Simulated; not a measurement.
# Ac: atomic calculation

- system: the neutral actinium atom in the configuration [Rn] 6d1 7s2 (open shells shared over both j by 2j + 1). The speed of light is set to 171.295 atomic units.
- method: Dirac Kohn-Sham, PBE, spin-unpolarised, spherical densities, point nucleus (the in-house radial solver)

### Input
```
Z 89
configuration [Rn] 6d1 7s2 7p0 7d0
relativity Dirac
functional pbe,pbe
spin unpolarised
j_filling average
nucleus point
c 171.295
```

Energies in input and log are in hartree, lengths in bohr.

Hardware: 1 CPU thread, shared host.

### The program's output
```
1s1/2   1   2.0000       -3723.92464139
2s1/2   1   2.0000        -667.96408010
2p1/2   1   2.0000        -644.21670503
2p3/2   1   4.0000        -576.56086426
3s1/2   1   2.0000        -166.41308676
3p1/2   1   2.0000        -155.33613621
3p3/2   1   4.0000        -139.99180676
3d3/2   1   4.0000        -121.07103038
3d5/2   1   6.0000        -117.50428415
4s1/2   1   2.0000         -41.14063661
4p1/2   1   2.0000         -36.16019119
4p3/2   1   4.0000         -32.25167245
4d3/2   1   4.0000         -23.75797149
4d5/2   1   6.0000         -22.93939810
4f5/2   1   6.0000         -11.60160212
4f7/2   1   8.0000         -11.38755093
5s1/2   1   2.0000          -8.79254811
5p1/2   1   2.0000          -6.92452405
5p3/2   1   4.0000          -6.04713407
5d3/2   1   4.0000          -3.13107676
5d5/2   1   6.0000          -2.98575609
6s1/2   1   2.0000          -1.35381360
6p1/2   1   2.0000          -0.84091180
6p3/2   1   4.0000          -0.70246077
6d3/2   1   0.4000          -0.10719747
6d5/2   1   0.6000          -0.09729420
7s1/2   1   2.0000          -0.13439388
7p1/2   1   0.0000          -0.05465604
7p3/2   1   0.0000          -0.04430616
7d3/2   1   0.0000           0.00017715
7d5/2   1   0.0000           0.00017715
Etot -24923.610076740606
Ekin 27689.817168069058
Encl -61695.85269586019
Eh 9516.447862604842
Exc -434.0224115543216
err 1.491974563385639e-08
it 14
```

### Slater integrals of the outer shells (hartree)

| integral | value |
| --- | --- |
| F0(6d5/2,6d5/2) | 0.2644 |
| F2(6d5/2,6d5/2) | 0.1349 |
| F4(6d5/2,6d5/2) | 0.0881 |
| F0(6d5/2,6d3/2) | 0.2690 |
| F2(6d5/2,6d3/2) | 0.1374 |
| F4(6d5/2,6d3/2) | 0.0897 |
| G0(6d5/2,6d3/2) | 0.2686 |
| G2(6d5/2,6d3/2) | 0.1373 |

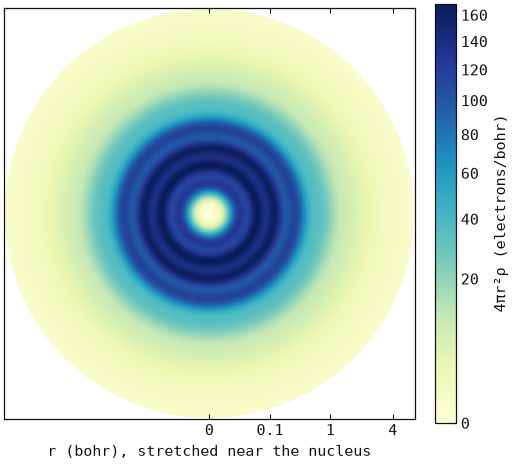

The radial density 4πr²ρ as a disc about the nucleus, with the radius drawn as r to the power 0.3. There are 4 maxima, at r = 0.0107, 0.0471, 0.126 and 0.313 bohr, parted by minima at 0.0200, 0.0817 and 0.224 bohr, inside which lie 2.0, 11.1 and 30.3 electrons. The configuration has 7 principal shells, so not every shell has a maximum of its own.

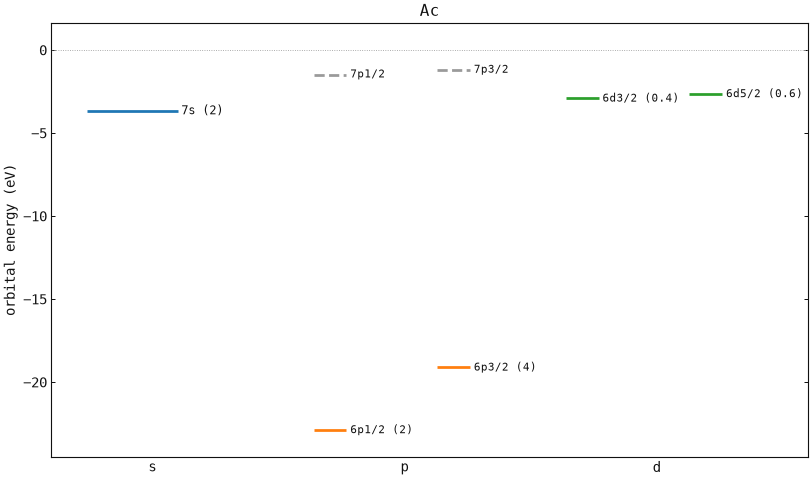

The outer levels are drawn by angular momentum (occupations in brackets, the lower j at the left of each column, empty levels dashed). The highest occupied level is 6d5/2 at −2.65 eV. From the top down the occupied levels run 6d5/2 (−2.65 eV), 6d3/2 (−2.92 eV), 7s (−3.66 eV), 6p3/2 (−19.1 eV), 6p1/2 (−22.9 eV). The lowest empty level drawn is 7p1/2 at −1.49 eV. Spin-orbit splittings: 7p 0.282 eV, 6d 0.269 eV, 6p 3.77 eV.

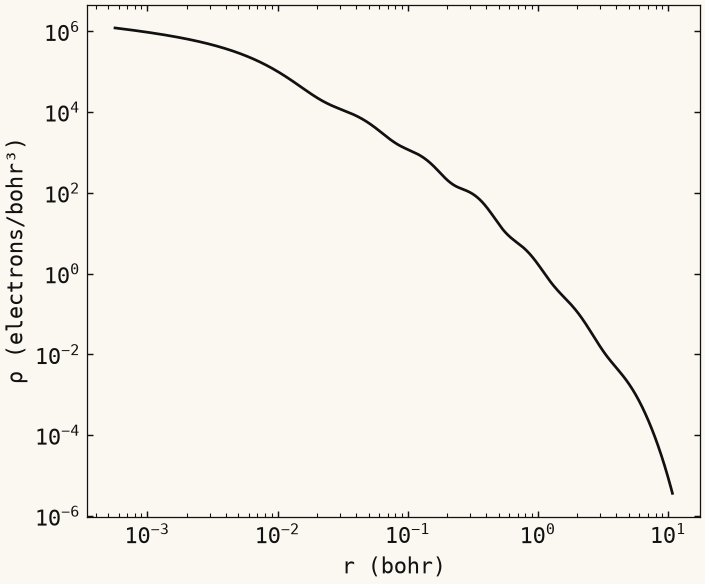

The electron density ρ(r) on a logarithmic scale. The density falls from 1.2×10⁶ electrons/bohr³ at the inner end (r = 0.00056 bohr) to 0.001 at r = 5.62 bohr, a common measure of the size of an atom or ion. The steps in the slope mark the shells; the radial density has its minima at 0.020, 0.082 and 0.22 bohr.

### Results in brief

- outcome: converged
- total energy: −24923.6101 hartree
- kinetic energy: 27689.8172 hartree
- electron–nucleus energy: −61695.8527 hartree
- Hartree energy: 9516.4479 hartree
- exchange–correlation energy: −434.022412 hartree
- radius at density 0.001 e/bohr³: 5.62 bohr
- SCF iterations: 14

### Notes

The speed of light is 1.25 times its true value, so the relativistic shifts and splittings are not those of the real element.

Run time: the run behind this took 0.23 s of wall time on one thread (processor not recorded).
